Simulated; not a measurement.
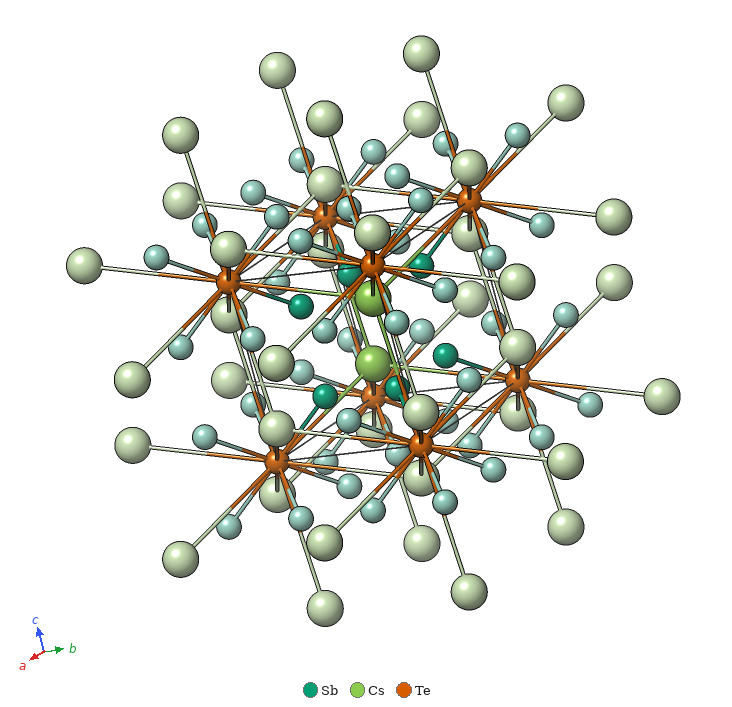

View slightly off an axis, drawn as a ball-and-stick model. One simulation cell is framed, with atoms on its boundary repeated. Periodic images bonded to atoms of the box are shown as well, in fainter colours.

```xyz
9
Lattice="0.0000 5.3455 5.3455 5.3455 0.0000 5.3455 5.3455 5.3455 0.0000" Properties=species:S:1:pos:R:3 pbc="T T T"
Sb    2.6728    5.3455    5.3455
Sb    5.3455    2.6728    5.3455
Sb    8.0183    5.3455    5.3455
Sb    5.3455    8.0183    5.3455
Sb    5.3455    5.3455    2.6728
Sb    5.3455    5.3455    8.0183
Cs    2.6728    2.6728    2.6728
Cs    8.0183    8.0183    8.0183
Te    0.0000    0.0000    0.0000
```

Run with DFT, PAW plane waves, r2SCAN and these settings: an energy cutoff of 500 eV, k-grid 6×6×6, Fermi-Dirac smearing of 0.1 eV, no spin polarisation.

State the Bader charges by element.

Answer. Cs +0.63 e; Sb -0.17 e; Te -0.24 e.

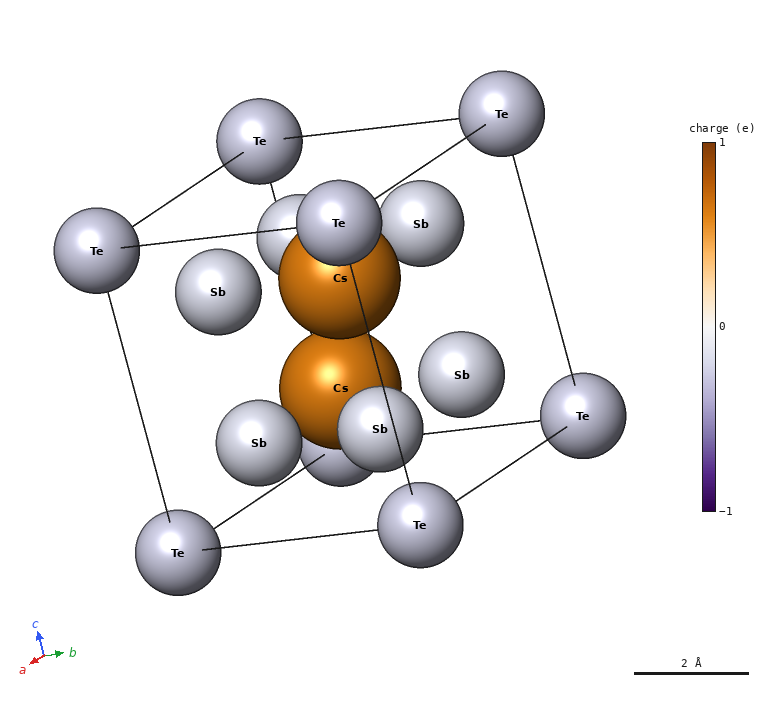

The atoms coloured by those charges.

Origin: a generated cell, made by putting these elements into a known structure type (the compound may or may not exist in this form); unrelaxed. It was run through an electronic-structure code as a DFT input.

At this level of theory the cell isn't at rest (compressed, at 6 GPa and forces up to 2.9 eV/Å), so its distances can differ from those at equilibrium, the more so the softer the solid.

Cost: the run behind this (9 atoms in its input) took 2.9 min on one thread (processor not recorded). The program was a development build.
